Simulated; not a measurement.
**Molecular dynamics, with input and output: GaH3O (part 1 of 4)**

The run: molecular dynamics of GaH3O. Method and program: RKS r2SCAN/def2-SVP.

It belongs to a series of runs on one base structure; here: dynamics from the start. Figures and captions count atoms from 1; the log counts them from 0 in places.

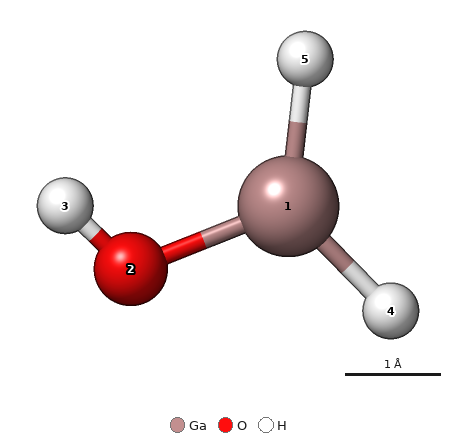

Fig. 1: The starting structure (ball-and-stick view, seen on its broad side; atoms are numbered from 1 in the order of the input). Sticks mark near contacts.

**Key numbers**

- outcome: finished
- mean temperature over the second half: 347 K
- trajectory: 300 steps, 75 fs
- ensemble: nve
- temperature in the input: 700.0 K
- time step: 0.25 fs
- potential energy (last step): −54464.4567 eV
- mean-field energy (last step): −54464.4567 eV
- largest force (length of the vector) (last step): 1.620 eV/Å
- hardware: 1 thread of Arm Neoverse V1, 24 GiB of memory available, shared host
- wall time: 11 min
- peak memory: 0.094 GiB

**Remarks**

So short a trajectory is not equilibrated.

**Input**
```yaml
crystal:
  periodic: [false, false, false]
  atoms:
    - { symbol: Ga, position_ang: [-0.024937, -0.022132, -0.060282] }
    - { symbol: O, position_ang: [0.004047, -0.123159, 1.723347] }
    - { symbol: H, position_ang: [-0.868188, -0.168334, 2.135207] }
    - { symbol: H, position_ang: [1.39574, 0.048679, -0.68107] }
    - { symbol: H, position_ang: [-1.416162, -0.016453, -0.770103] }
basis:
  gaussian: { orbitals: def2-SVP }
hamiltonian:
  xc: r2scan
md:
  timestep: 0.25
  n_steps: 300
  ensemble: nve
  temperature: 700.0
  initial_velocities: maxwell_boltzmann
  seed: 824868
  masses: [{ species: H, mass: 10.0 }]
```

Launch command:
```bash
dft run input.yaml --threads 1 --pin off --max-ram 2048MiB --backend cpu --events-out ev --progress --plain --runs-dir out
```

**Log**
```
Engine: dft, aarch64-unknown-linux-gnu
Functional definition: r2SCAN
  parameter k0 = 0.174
  parameter k1 = 0.065
  parameter a1 = 4.9479
  exchange = r2scan_x(k0 = k0, k1 = k1, a1 = a1)
  correlation = r2scan_c
672 factors; their error is unknown
mean field evaluation 1: about -54458.6941 eV, gradient 5.9e1 eV
mean field evaluation 2: about -54400.4211 eV, gradient 1.6e2 eV
mean field evaluation 4: about -54464.4202 eV, gradient 1.1e1 eV
mean field evaluation 8: about -54464.5451 eV, gradient 6.8e-2 eV
mean field -54464.54506375 eV, -2001.5351136983 hartree, gradient 1.4e-5 eV, S^2 0.000000; 0 other end points of the search recorded, 0 dependent functions left out
the calculation of the forces begins
reference -54464.54507424 eV, -2001.5351140839 hartree; 21, 21 occupied and 40, 40 virtual orbitals, 672 factors
md step     0: t =     0.00 fs  T =   700.0 K  F+E_penalty+E_count = -54464.54506375 eV  E_kin = 0.271446 eV  conserved = -54464.27361775 eV  (24 SCF iters)
these checks for a lower state are left out or cut short: starts, cluster_reference, orbital_swaps, neighbouring_geometries, increment
672 factors; their error is unknown
mean field evaluation 16: about -54464.5722 eV, gradient 2.3e-1 eV
mean field -54464.54485650 eV, -2001.5351060821 hartree, gradient 5.9e-5 eV, S^2 0.000000; 0 other end points of the search recorded, 0 dependent functions left out
the calculation of the forces begins
reference -54464.54486700 eV, -2001.5351064676 hartree; 21, 21 occupied and 40, 40 virtual orbitals, 672 factors
md step     1: t =     0.25 fs  T =   699.5 K  F+E_penalty+E_count = -54464.54485650 eV  E_kin = 0.271239 eV  conserved = -54464.27361791 eV  (27 SCF iters)
[... from here on the SCF iterations and repeated set-up lines of each step are left out, up to the last step ...]
md step     2: t =     0.50 fs  T =   697.9 K  F+E_penalty+E_count = -54464.54424077 eV  E_kin = 0.270623 eV  conserved = -54464.27361783 eV  (27 SCF iters)
md step     3: t =     0.75 fs  T =   695.2 K  F+E_penalty+E_count = -54464.54321818 eV  E_kin = 0.269601 eV  conserved = -54464.27361767 eV  (26 SCF iters)
md step     4: t =     1.00 fs  T =   691.6 K  F+E_penalty+E_count = -54464.54179303 eV  E_kin = 0.268176 eV  conserved = -54464.27361727 eV  (27 SCF iters)
md step     5: t =     1.25 fs  T =   686.9 K  F+E_penalty+E_count = -54464.53997270 eV  E_kin = 0.266356 eV  conserved = -54464.27361670 eV  (26 SCF iters)
md step     6: t =     1.50 fs  T =   681.2 K  F+E_penalty+E_count = -54464.53776744 eV  E_kin = 0.264151 eV  conserved = -54464.27361610 eV  (27 SCF iters)
md step     7: t =     1.75 fs  T =   674.5 K  F+E_penalty+E_count = -54464.53518974 eV  E_kin = 0.261575 eV  conserved = -54464.27361521 eV  (25 SCF iters)
md step     8: t =     2.00 fs  T =   667.0 K  F+E_penalty+E_count = -54464.53225499 eV  E_kin = 0.258641 eV  conserved = -54464.27361422 eV  (26 SCF iters)
md step     9: t =     2.25 fs  T =   658.5 K  F+E_penalty+E_count = -54464.52898092 eV  E_kin = 0.255368 eV  conserved = -54464.27361336 eV  (27 SCF iters)
md step    10: t =     2.50 fs  T =   649.3 K  F+E_penalty+E_count = -54464.52538651 eV  E_kin = 0.251774 eV  conserved = -54464.27361208 eV  (26 SCF iters)
md step    11: t =     2.75 fs  T =   639.2 K  F+E_penalty+E_count = -54464.52149344 eV  E_kin = 0.247883 eV  conserved = -54464.27361070 eV  (23 SCF iters)
md step    12: t =     3.00 fs  T =   628.5 K  F+E_penalty+E_count = -54464.51732478 eV  E_kin = 0.243715 eV  conserved = -54464.27360934 eV  (23 SCF iters)
md step    13: t =     3.25 fs  T =   617.1 K  F+E_penalty+E_count = -54464.51290462 eV  E_kin = 0.239297 eV  conserved = -54464.27360781 eV  (22 SCF iters)
md step    14: t =     3.50 fs  T =   605.1 K  F+E_penalty+E_count = -54464.50825846 eV  E_kin = 0.234652 eV  conserved = -54464.27360622 eV  (22 SCF iters)
md step    15: t =     3.75 fs  T =   592.6 K  F+E_penalty+E_count = -54464.50341259 eV  E_kin = 0.229808 eV  conserved = -54464.27360467 eV  (22 SCF iters)
md step    16: t =     4.00 fs  T =   579.7 K  F+E_penalty+E_count = -54464.49839365 eV  E_kin = 0.224791 eV  conserved = -54464.27360302 eV  (23 SCF iters)
md step    17: t =     4.25 fs  T =   566.4 K  F+E_penalty+E_count = -54464.49322883 eV  E_kin = 0.219627 eV  conserved = -54464.27360136 eV  (23 SCF iters)
md step    18: t =     4.50 fs  T =   552.8 K  F+E_penalty+E_count = -54464.48794532 eV  E_kin = 0.214346 eV  conserved = -54464.27359971 eV  (22 SCF iters)
md step    19: t =     4.75 fs  T =   538.9 K  F+E_penalty+E_count = -54464.48257017 eV  E_kin = 0.208972 eV  conserved = -54464.27359808 eV  (26 SCF iters)
md step    20: t =     5.00 fs  T =   524.9 K  F+E_penalty+E_count = -54464.47713004 eV  E_kin = 0.203534 eV  conserved = -54464.27359648 eV  (22 SCF iters)
md step    21: t =     5.25 fs  T =   510.7 K  F+E_penalty+E_count = -54464.47165102 eV  E_kin = 0.198056 eV  conserved = -54464.27359493 eV  (22 SCF iters)
md step    22: t =     5.50 fs  T =   496.6 K  F+E_penalty+E_count = -54464.46615841 eV  E_kin = 0.192565 eV  conserved = -54464.27359343 eV  (21 SCF iters)
md step    23: t =     5.75 fs  T =   482.5 K  F+E_penalty+E_count = -54464.46067657 eV  E_kin = 0.187085 eV  conserved = -54464.27359200 eV  (22 SCF iters)
md step    24: t =     6.00 fs  T =   468.4 K  F+E_penalty+E_count = -54464.45522876 eV  E_kin = 0.181638 eV  conserved = -54464.27359065 eV  (22 SCF iters)
md step    25: t =     6.25 fs  T =   454.5 K  F+E_penalty+E_count = -54464.44983701 eV  E_kin = 0.176248 eV  conserved = -54464.27358937 eV  (21 SCF iters)
md step    26: t =     6.50 fs  T =   440.8 K  F+E_penalty+E_count = -54464.44452196 eV  E_kin = 0.170934 eV  conserved = -54464.27358818 eV  (22 SCF iters)
md step    27: t =     6.75 fs  T =   427.3 K  F+E_penalty+E_count = -54464.43930286 eV  E_kin = 0.165716 eV  conserved = -54464.27358708 eV  (22 SCF iters)
md step    28: t =     7.00 fs  T =   414.2 K  F+E_penalty+E_count = -54464.43419743 eV  E_kin = 0.160611 eV  conserved = -54464.27358608 eV  (22 SCF iters)
md step    29: t =     7.25 fs  T =   401.4 K  F+E_penalty+E_count = -54464.42922184 eV  E_kin = 0.155637 eV  conserved = -54464.27358517 eV  (21 SCF iters)
md step    30: t =     7.50 fs  T =   388.9 K  F+E_penalty+E_count = -54464.42439068 eV  E_kin = 0.150806 eV  conserved = -54464.27358436 eV  (21 SCF iters)
md step    31: t =     7.75 fs  T =   376.8 K  F+E_penalty+E_count = -54464.41971700 eV  E_kin = 0.146133 eV  conserved = -54464.27358364 eV  (22 SCF iters)
md step    32: t =     8.00 fs  T =   365.2 K  F+E_penalty+E_count = -54464.41521230 eV  E_kin = 0.141629 eV  conserved = -54464.27358301 eV  (21 SCF iters)
md step    33: t =     8.25 fs  T =   354.1 K  F+E_penalty+E_count = -54464.41088662 eV  E_kin = 0.137304 eV  conserved = -54464.27358246 eV  (21 SCF iters)
md step    34: t =     8.50 fs  T =   343.4 K  F+E_penalty+E_count = -54464.40674856 eV  E_kin = 0.133167 eV  conserved = -54464.27358200 eV  (21 SCF iters)
md step    35: t =     8.75 fs  T =   333.2 K  F+E_penalty+E_count = -54464.40280544 eV  E_kin = 0.129224 eV  conserved = -54464.27358161 eV  (22 SCF iters)
md step    36: t =     9.00 fs  T =   323.6 K  F+E_penalty+E_count = -54464.39906335 eV  E_kin = 0.125482 eV  conserved = -54464.27358129 eV  (22 SCF iters)
md step    37: t =     9.25 fs  T =   314.5 K  F+E_penalty+E_count = -54464.39552732 eV  E_kin = 0.121946 eV  conserved = -54464.27358102 eV  (21 SCF iters)
md step    38: t =     9.50 fs  T =   305.9 K  F+E_penalty+E_count = -54464.39220146 eV  E_kin = 0.118621 eV  conserved = -54464.27358080 eV  (21 SCF iters)
md step    39: t =     9.75 fs  T =   297.9 K  F+E_penalty+E_count = -54464.38908904 eV  E_kin = 0.115508 eV  conserved = -54464.27358059 eV  (21 SCF iters)
md step    40: t =    10.00 fs  T =   290.4 K  F+E_penalty+E_count = -54464.38619281 eV  E_kin = 0.112612 eV  conserved = -54464.27358044 eV  (21 SCF iters)
md step    41: t =    10.25 fs  T =   283.5 K  F+E_penalty+E_count = -54464.38351494 eV  E_kin = 0.109935 eV  conserved = -54464.27358031 eV  (21 SCF iters)
md step    42: t =    10.50 fs  T =   277.2 K  F+E_penalty+E_count = -54464.38105734 eV  E_kin = 0.107477 eV  conserved = -54464.27358019 eV  (21 SCF iters)
md step    43: t =    10.75 fs  T =   271.4 K  F+E_penalty+E_count = -54464.37882169 eV  E_kin = 0.105242 eV  conserved = -54464.27358007 eV  (21 SCF iters)
md step    44: t =    11.00 fs  T =   266.2 K  F+E_penalty+E_count = -54464.37680965 eV  E_kin = 0.103230 eV  conserved = -54464.27357995 eV  (26 SCF iters)
md step    45: t =    11.25 fs  T =   261.6 K  F+E_penalty+E_count = -54464.37502293 eV  E_kin = 0.101443 eV  conserved = -54464.27357981 eV  (22 SCF iters)
md step    46: t =    11.50 fs  T =   257.6 K  F+E_penalty+E_count = -54464.37346339 eV  E_kin = 0.099884 eV  conserved = -54464.27357966 eV  (21 SCF iters)
md step    47: t =    11.75 fs  T =   254.1 K  F+E_penalty+E_count = -54464.37213307 eV  E_kin = 0.098554 eV  conserved = -54464.27357950 eV  (22 SCF iters)
md step    48: t =    12.00 fs  T =   251.3 K  F+E_penalty+E_count = -54464.37103426 eV  E_kin = 0.097455 eV  conserved = -54464.27357932 eV  (22 SCF iters)
md step    49: t =    12.25 fs  T =   249.1 K  F+E_penalty+E_count = -54464.37016926 eV  E_kin = 0.096590 eV  conserved = -54464.27357892 eV  (21 SCF iters)
md step    50: t =    12.50 fs  T =   247.5 K  F+E_penalty+E_count = -54464.36954117 eV  E_kin = 0.095962 eV  conserved = -54464.27357872 eV  (21 SCF iters)
md step    51: t =    12.75 fs  T =   246.5 K  F+E_penalty+E_count = -54464.36915257 eV  E_kin = 0.095574 eV  conserved = -54464.27357852 eV  (21 SCF iters)
md step    52: t =    13.00 fs  T =   246.1 K  F+E_penalty+E_count = -54464.36900621 eV  E_kin = 0.095428 eV  conserved = -54464.27357833 eV  (21 SCF iters)
md step    53: t =    13.25 fs  T =   246.3 K  F+E_penalty+E_count = -54464.36910469 eV  E_kin = 0.095527 eV  conserved = -54464.27357816 eV  (21 SCF iters)
md step    54: t =    13.50 fs  T =   247.2 K  F+E_penalty+E_count = -54464.36945026 eV  E_kin = 0.095872 eV  conserved = -54464.27357803 eV  (21 SCF iters)
md step    55: t =    13.75 fs  T =   248.8 K  F+E_penalty+E_count = -54464.37004458 eV  E_kin = 0.096467 eV  conserved = -54464.27357795 eV  (22 SCF iters)
md step    56: t =    14.00 fs  T =   250.9 K  F+E_penalty+E_count = -54464.37088855 eV  E_kin = 0.097311 eV  conserved = -54464.27357793 eV  (22 SCF iters)
md step    57: t =    14.25 fs  T =   253.8 K  F+E_penalty+E_count = -54464.37198199 eV  E_kin = 0.098404 eV  conserved = -54464.27357799 eV  (22 SCF iters)
md step    58: t =    14.50 fs  T =   257.2 K  F+E_penalty+E_count = -54464.37332343 eV  E_kin = 0.099745 eV  conserved = -54464.27357815 eV  (22 SCF iters)
md step    59: t =    14.75 fs  T =   261.3 K  F+E_penalty+E_count = -54464.37490990 eV  E_kin = 0.101331 eV  conserved = -54464.27357843 eV  (21 SCF iters)
md step    60: t =    15.00 fs  T =   266.0 K  F+E_penalty+E_count = -54464.37673659 eV  E_kin = 0.103158 eV  conserved = -54464.27357882 eV  (21 SCF iters)
md step    61: t =    15.25 fs  T =   271.3 K  F+E_penalty+E_count = -54464.37879673 eV  E_kin = 0.105217 eV  conserved = -54464.27357936 eV  (21 SCF iters)
md step    62: t =    15.50 fs  T =   277.2 K  F+E_penalty+E_count = -54464.38108138 eV  E_kin = 0.107501 eV  conserved = -54464.27358004 eV  (22 SCF iters)
md step    63: t =    15.75 fs  T =   283.7 K  F+E_penalty+E_count = -54464.38357927 eV  E_kin = 0.109998 eV  conserved = -54464.27358087 eV  (20 SCF iters)
md step    64: t =    16.00 fs  T =   290.6 K  F+E_penalty+E_count = -54464.38627674 eV  E_kin = 0.112695 eV  conserved = -54464.27358186 eV  (22 SCF iters)
md step    65: t =    16.25 fs  T =   298.0 K  F+E_penalty+E_count = -54464.38915764 eV  E_kin = 0.115575 eV  conserved = -54464.27358301 eV  (21 SCF iters)
md step    66: t =    16.50 fs  T =   305.9 K  F+E_penalty+E_count = -54464.39220341 eV  E_kin = 0.118619 eV  conserved = -54464.27358430 eV  (22 SCF iters)
md step    67: t =    16.75 fs  T =   314.1 K  F+E_penalty+E_count = -54464.39539312 eV  E_kin = 0.121807 eV  conserved = -54464.27358574 eV  (22 SCF iters)
md step    68: t =    17.00 fs  T =   322.6 K  F+E_penalty+E_count = -54464.39870358 eV  E_kin = 0.125116 eV  conserved = -54464.27358728 eV  (21 SCF iters)
md step    69: t =    17.25 fs  T =   331.4 K  F+E_penalty+E_count = -54464.40210963 eV  E_kin = 0.128521 eV  conserved = -54464.27358896 eV  (24 SCF iters)
md step    70: t =    17.50 fs  T =   340.4 K  F+E_penalty+E_count = -54464.40558426 eV  E_kin = 0.131994 eV  conserved = -54464.27359073 eV  (21 SCF iters)
md step    71: t =    17.75 fs  T =   349.4 K  F+E_penalty+E_count = -54464.40909899 eV  E_kin = 0.135506 eV  conserved = -54464.27359258 eV  (21 SCF iters)
md step    72: t =    18.00 fs  T =   358.5 K  F+E_penalty+E_count = -54464.41262419 eV  E_kin = 0.139030 eV  conserved = -54464.27359447 eV  (21 SCF iters)
md step    73: t =    18.25 fs  T =   367.6 K  F+E_penalty+E_count = -54464.41612945 eV  E_kin = 0.142533 eV  conserved = -54464.27359639 eV  (21 SCF iters)
md step    74: t =    18.50 fs  T =   376.5 K  F+E_penalty+E_count = -54464.41958398 eV  E_kin = 0.145986 eV  conserved = -54464.27359830 eV  (21 SCF iters)
md step    75: t =    18.75 fs  T =   385.2 K  F+E_penalty+E_count = -54464.42295671 eV  E_kin = 0.149357 eV  conserved = -54464.27359987 eV  (21 SCF iters)
md step    76: t =    19.00 fs  T =   393.6 K  F+E_penalty+E_count = -54464.42621796 eV  E_kin = 0.152616 eV  conserved = -54464.27360170 eV  (22 SCF iters)
md step    77: t =    19.25 fs  T =   401.6 K  F+E_penalty+E_count = -54464.42933790 eV  E_kin = 0.155735 eV  conserved = -54464.27360337 eV  (22 SCF iters)
md step    78: t =    19.50 fs  T =   409.2 K  F+E_penalty+E_count = -54464.43228844 eV  E_kin = 0.158683 eV  conserved = -54464.27360502 eV  (21 SCF iters)
md step    79: t =    19.75 fs  T =   416.3 K  F+E_penalty+E_count = -54464.43504305 eV  E_kin = 0.161436 eV  conserved = -54464.27360666 eV  (22 SCF iters)
md step    80: t =    20.00 fs  T =   422.8 K  F+E_penalty+E_count = -54464.43757663 eV  E_kin = 0.163969 eV  conserved = -54464.27360780 eV  (22 SCF iters)
md step    81: t =    20.25 fs  T =   428.7 K  F+E_penalty+E_count = -54464.43986737 eV  E_kin = 0.166258 eV  conserved = -54464.27360902 eV  (21 SCF iters)
md step    82: t =    20.50 fs  T =   434.0 K  F+E_penalty+E_count = -54464.44189517 eV  E_kin = 0.168285 eV  conserved = -54464.27361007 eV  (21 SCF iters)
md step    83: t =    20.75 fs  T =   438.5 K  F+E_penalty+E_count = -54464.44364283 eV  E_kin = 0.170032 eV  conserved = -54464.27361093 eV  (22 SCF iters)
md step    84: t =    21.00 fs  T =   442.2 K  F+E_penalty+E_count = -54464.44509601 eV  E_kin = 0.171484 eV  conserved = -54464.27361157 eV  (21 SCF iters)
md step    85: t =    21.25 fs  T =   445.2 K  F+E_penalty+E_count = -54464.44624343 eV  E_kin = 0.172631 eV  conserved = -54464.27361205 eV  (21 SCF iters)
md step    86: t =    21.50 fs  T =   447.3 K  F+E_penalty+E_count = -54464.44707672 eV  E_kin = 0.173464 eV  conserved = -54464.27361235 eV  (22 SCF iters)
md step    87: t =    21.75 fs  T =   448.7 K  F+E_penalty+E_count = -54464.44759058 eV  E_kin = 0.173978 eV  conserved = -54464.27361246 eV  (21 SCF iters)
md step    88: t =    22.00 fs  T =   449.1 K  F+E_penalty+E_count = -54464.44778267 eV  E_kin = 0.174170 eV  conserved = -54464.27361239 eV  (21 SCF iters)
md step    89: t =    22.25 fs  T =   448.8 K  F+E_penalty+E_count = -54464.44765356 eV  E_kin = 0.174041 eV  conserved = -54464.27361214 eV  (22 SCF iters)
md step    90: t =    22.50 fs  T =   447.7 K  F+E_penalty+E_count = -54464.44720656 eV  E_kin = 0.173595 eV  conserved = -54464.27361167 eV  (22 SCF iters)
md step    91: t =    22.75 fs  T =   445.7 K  F+E_penalty+E_count = -54464.44644774 eV  E_kin = 0.172837 eV  conserved = -54464.27361111 eV  (22 SCF iters)
md step    92: t =    23.00 fs  T =   443.0 K  F+E_penalty+E_count = -54464.44538545 eV  E_kin = 0.171775 eV  conserved = -54464.27361041 eV  (25 SCF iters)
md step    93: t =    23.25 fs  T =   439.5 K  F+E_penalty+E_count = -54464.44403033 eV  E_kin = 0.170421 eV  conserved = -54464.27360958 eV  (22 SCF iters)
md step    94: t =    23.50 fs  T =   435.3 K  F+E_penalty+E_count = -54464.44239505 eV  E_kin = 0.168786 eV  conserved = -54464.27360864 eV  (22 SCF iters)
md step    95: t =    23.75 fs  T =   430.4 K  F+E_penalty+E_count = -54464.44049405 eV  E_kin = 0.166886 eV  conserved = -54464.27360760 eV  (22 SCF iters)
md step    96: t =    24.00 fs  T =   424.8 K  F+E_penalty+E_count = -54464.43834331 eV  E_kin = 0.164737 eV  conserved = -54464.27360656 eV  (21 SCF iters)
md step    97: t =    24.25 fs  T =   418.7 K  F+E_penalty+E_count = -54464.43595994 eV  E_kin = 0.162355 eV  conserved = -54464.27360538 eV  (22 SCF iters)
md step    98: t =    24.50 fs  T =   412.0 K  F+E_penalty+E_count = -54464.43336221 eV  E_kin = 0.159758 eV  conserved = -54464.27360416 eV  (22 SCF iters)
md step    99: t =    24.75 fs  T =   404.8 K  F+E_penalty+E_count = -54464.43056914 eV  E_kin = 0.156966 eV  conserved = -54464.27360293 eV  (22 SCF iters)
md step   100: t =    25.00 fs  T =   397.1 K  F+E_penalty+E_count = -54464.42760018 eV  E_kin = 0.153999 eV  conserved = -54464.27360166 eV  (22 SCF iters)
md step   101: t =    25.25 fs  T =   389.1 K  F+E_penalty+E_count = -54464.42447512 eV  E_kin = 0.150875 eV  conserved = -54464.27360039 eV  (22 SCF iters)
md step   102: t =    25.50 fs  T =   380.7 K  F+E_penalty+E_count = -54464.42121378 eV  E_kin = 0.147615 eV  conserved = -54464.27359913 eV  (22 SCF iters)
md step   103: t =    25.75 fs  T =   372.0 K  F+E_penalty+E_count = -54464.41783583 eV  E_kin = 0.144238 eV  conserved = -54464.27359790 eV  (22 SCF iters)
md step   104: t =    26.00 fs  T =   363.0 K  F+E_penalty+E_count = -54464.41436056 eV  E_kin = 0.140764 eV  conserved = -54464.27359670 eV  (21 SCF iters)
md step   105: t =    26.25 fs  T =   353.8 K  F+E_penalty+E_count = -54464.41080671 eV  E_kin = 0.137211 eV  conserved = -54464.27359554 eV  (20 SCF iters)
md step   106: t =    26.50 fs  T =   344.5 K  F+E_penalty+E_count = -54464.40719233 eV  E_kin = 0.133598 eV  conserved = -54464.27359445 eV  (20 SCF iters)
md step   107: t =    26.75 fs  T =   335.1 K  F+E_penalty+E_count = -54464.40353458 eV  E_kin = 0.129941 eV  conserved = -54464.27359337 eV  (21 SCF iters)
md step   108: t =    27.00 fs  T =   325.6 K  F+E_penalty+E_count = -54464.39984974 eV  E_kin = 0.126257 eV  conserved = -54464.27359240 eV  (20 SCF iters)
md step   109: t =    27.25 fs  T =   316.1 K  F+E_penalty+E_count = -54464.39615389 eV  E_kin = 0.122561 eV  conserved = -54464.27359251 eV  (21 SCF iters)
md step   110: t =    27.50 fs  T =   306.5 K  F+E_penalty+E_count = -54464.39245897 eV  E_kin = 0.118867 eV  conserved = -54464.27359170 eV  (20 SCF iters)
md step   111: t =    27.75 fs  T =   297.0 K  F+E_penalty+E_count = -54464.38877878 eV  E_kin = 0.115188 eV  conserved = -54464.27359099 eV  (20 SCF iters)
md step   112: t =    28.00 fs  T =   287.6 K  F+E_penalty+E_count = -54464.38512500 eV  E_kin = 0.111534 eV  conserved = -54464.27359059 eV  (20 SCF iters)
md step   113: t =    28.25 fs  T =   278.3 K  F+E_penalty+E_count = -54464.38150738 eV  E_kin = 0.107917 eV  conserved = -54464.27359003 eV  (20 SCF iters)
md step   114: t =    28.50 fs  T =   269.1 K  F+E_penalty+E_count = -54464.37793501 eV  E_kin = 0.104345 eV  conserved = -54464.27358956 eV  (20 SCF iters)
md step   115: t =    28.75 fs  T =   260.0 K  F+E_penalty+E_count = -54464.37441555 eV  E_kin = 0.100826 eV  conserved = -54464.27358917 eV  (20 SCF iters)
md step   116: t =    29.00 fs  T =   251.1 K  F+E_penalty+E_count = -54464.37095541 eV  E_kin = 0.097367 eV  conserved = -54464.27358884 eV  (26 SCF iters)
md step   117: t =    29.25 fs  T =   242.3 K  F+E_penalty+E_count = -54464.36756007 eV  E_kin = 0.093971 eV  conserved = -54464.27358882 eV  (20 SCF iters)
md step   118: t =    29.50 fs  T =   233.8 K  F+E_penalty+E_count = -54464.36423333 eV  E_kin = 0.090645 eV  conserved = -54464.27358870 eV  (19 SCF iters)
```
